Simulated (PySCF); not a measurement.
```xyz
5
charge 0, multiplicity 1
C     0.8669    0.7181    0.6779
H     0.5796   -0.3252    0.5518
H     0.0167    1.2862    1.0541
H     1.1810    1.1270   -0.2820
H     1.6907    0.7843    1.3878
```

Work out the structure from the coordinates.

It has 5 atoms: 1 carbon and 4 hydrogen (CH4). This geometry has Td symmetry. Coordination: 1 C tetrahedral.

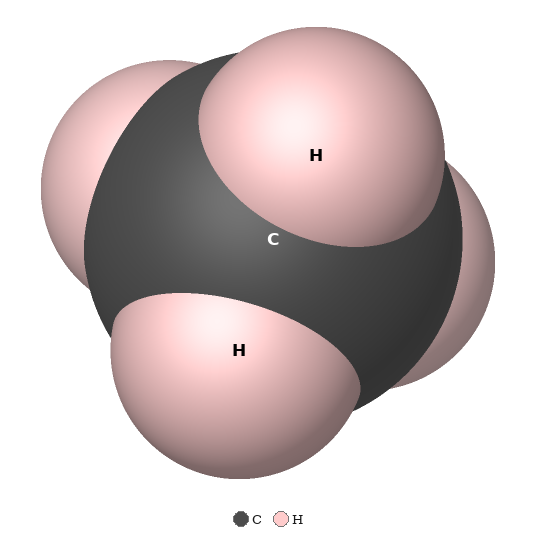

Source: calculation with PySCF.

The MP2/def2-QZVPP run behind this (5 atoms in its input) took 0.8 s (wall time) on 4 threads of Arm Neoverse V2. The host was shared, so the time is rough.
